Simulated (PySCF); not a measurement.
# NMR shielding calculation, with input and output: C₄H₉BO₂S

System: C₄H₉BO₂S.
Method: GIAO PBE0/pcSseg-1 NMR shielding, non-relativistic, gas phase (PySCF 2.14.0).

The geometry comes from this level: GFN2-xTB. Figures and captions count atoms from 1; the log counts them from 0 in places.

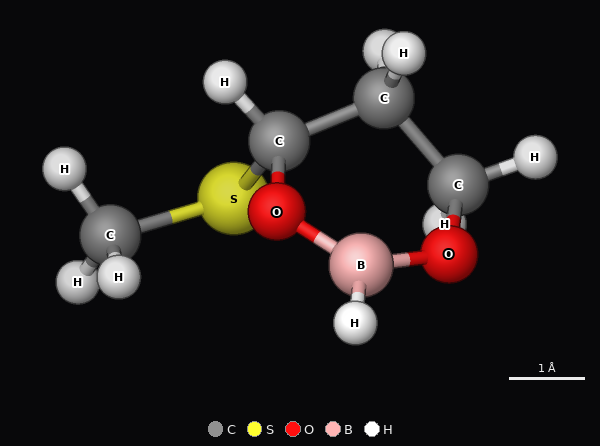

The input geometry (ball-and-stick view, seen at a tilt).

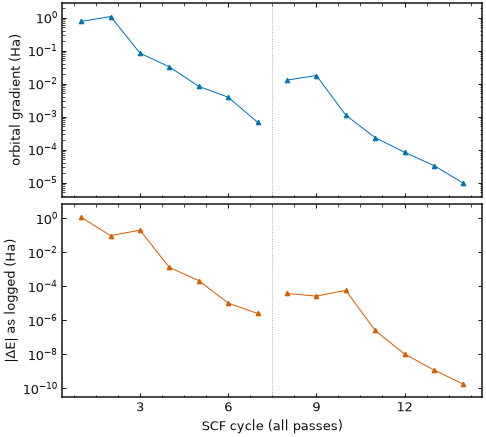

Convergence of the self-consistent field: orbital gradient and size of the energy change against the SCF cycle. The dotted line marks the change from a coarse to the final integration grid. The first 7 cycles use a coarse grid, the final grid takes over at cycle 8, and the field converges after 14 cycles in all.

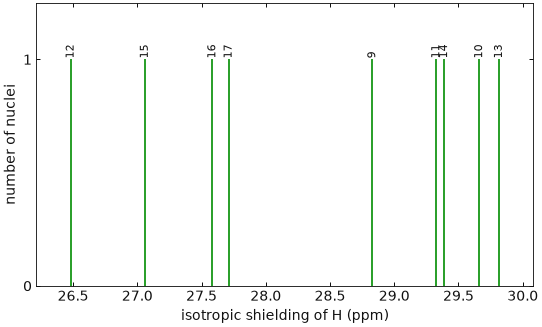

Isotropic shieldings of the hydrogen nuclei in this fixed geometry, labelled by atom number; shielding grows to the right, so chemical shift grows to the left. The least shielded is H12 (26.5 ppm), the most shielded H13 (29.8 ppm).

The input that produced these results follows, with the program's output.

## Input
```
{"job": {"kind": "nmr", "xc": "PBE0", "basis": "pcSseg-1", "pop": true}, "charge": 0, "multiplicity": 1}
C      2.733111    -0.127611     0.511921
S      1.212280     0.768981     0.920833
C      0.246115     0.343074    -0.593127
C     -1.109251     1.041297    -0.542118
C     -1.967912     0.376525     0.532658
O     -2.007142    -1.028769     0.370553
B     -0.983130    -1.664507    -0.219148
O      0.126320    -1.040296    -0.708393
H      2.469362    -1.146776     0.245020
H      3.356713    -0.114714     1.399235
H      3.238961     0.371348    -0.310464
H      0.846402     0.695387    -1.441748
H     -0.978792     2.100634    -0.325662
H     -1.591029     0.924753    -1.516506
H     -1.561021     0.601199     1.525921
H     -3.000816     0.735514     0.482193
H     -1.037168    -2.824008    -0.341076
```

The first line tells a small driver script what to run in PySCF; the rest is the geometry in Å.

Launch command:
```bash
OMP_NUM_THREADS=1 python <driver script> task.json out
```

## What the program printed
```
coarse grid: 14808 points
cycle   1  E = -730.6630546455  dE =  1.143e+00  |g| = 7.629e-01  |ddm| = 3.650e+00
cycle   2  E = -730.5667326549  dE =  9.632e-02  |g| = 1.073e+00  |ddm| = 1.203e+00
cycle   3  E = -730.7686738624  dE = -2.019e-01  |g| = 8.314e-02  |ddm| = 7.393e-01
cycle   4  E = -730.7699668321  dE = -1.293e-03  |g| = 3.195e-02  |ddm| = 9.696e-02
cycle   5  E = -730.7701854133  dE = -2.186e-04  |g| = 8.211e-03  |ddm| = 3.176e-02
cycle   6  E = -730.7701958221  dE = -1.041e-05  |g| = 3.847e-03  |ddm| = 7.295e-03
cycle   7  E = -730.7701983734  dE = -2.551e-06  |g| = 6.728e-04  |ddm| = 2.744e-03
final grid: 138552 points
cycle   8  E = -730.8402712892  dE = -3.822e-05  |g| = 1.268e-02  |ddm| = 2.766e-02
cycle   9  E = -730.8402445285  dE =  2.676e-05  |g| = 1.751e-02  |ddm| = 1.916e-02
cycle  10  E = -730.8403028821  dE = -5.835e-05  |g| = 1.104e-03  |ddm| = 1.125e-02
cycle  11  E = -730.8403031368  dE = -2.547e-07  |g| = 2.294e-04  |ddm| = 1.076e-03
cycle  12  E = -730.8403031473  dE = -1.047e-08  |g| = 8.258e-05  |ddm| = 2.474e-04
cycle  13  E = -730.8403031485  dE = -1.208e-09  |g| = 3.275e-05  |ddm| = 7.765e-05
cycle  14  E = -730.8403031487  dE = -1.805e-10  |g| = 9.538e-06  |ddm| = 2.802e-05
converged SCF energy = -730.8403031487

GIAO shielding tensors (ppm)
atom      isotropic    diamagn.    paramagn.     s11        s22        s33       span
  0 C      169.317     250.968     -81.651    154.546    165.381    188.025     33.479
  1 S      449.397    1058.516    -609.119    217.698    417.642    712.850    495.152
  2 C      106.277     247.893    -141.616     79.398    114.252    125.180     45.783
  3 C      151.682     251.763    -100.080    142.613    154.033    158.401     15.788
  4 C      125.284     245.454    -120.170    104.437    109.689    161.726     57.289
  5 O      203.998     392.955    -188.957     68.960    194.787    348.247    279.287
  6 B       76.866     197.609    -120.743     60.529     72.164     97.904     37.375
  7 O      181.571     396.560    -214.988     29.864    174.216    340.635    310.771
  8 H       28.829      30.714      -1.885     22.641     28.802     35.046     12.405
  9 H       29.661      28.930       0.731     24.581     26.608     37.796     13.215
 10 H       29.328      29.639      -0.311     23.938     26.991     37.054     13.116
 11 H       26.482      32.094      -5.613     23.058     25.366     31.021      7.963
 12 H       29.815      31.161      -1.346     25.269     28.807     35.370     10.101
 13 H       29.388      30.732      -1.343     24.823     27.561     35.781     10.959
 14 H       27.059      30.054      -2.994     23.534     26.663     30.981      7.447
 15 H       27.585      27.951      -0.367     22.860     26.666     33.227     10.367
 16 H       27.711      30.178      -2.466     24.288     26.836     32.011      7.723
```

## Summary

```csv
quantity,value
outcome,converged
total energy,−730.840303 hartree
HOMO,−6.67 eV
LUMO,0.47 eV
dipole moment,2.18 D
"isotropic shielding, C",106.3 to 169.3 ppm
"isotropic shielding, S",449.4 ppm
"isotropic shielding, O",181.6 to 204.0 ppm
"isotropic shielding, B",76.9 ppm
"isotropic shielding, H",26.5 to 29.8 ppm
hardware,"1 CPU thread, shared host"
wall time,22 s
peak memory,0.85 GiB
```

## Remarks

Settings chosen away from the usual ones: PBE0/pcSseg-1.

Hardware: one thread of Arm Neoverse V2. The machine was shared with other jobs.
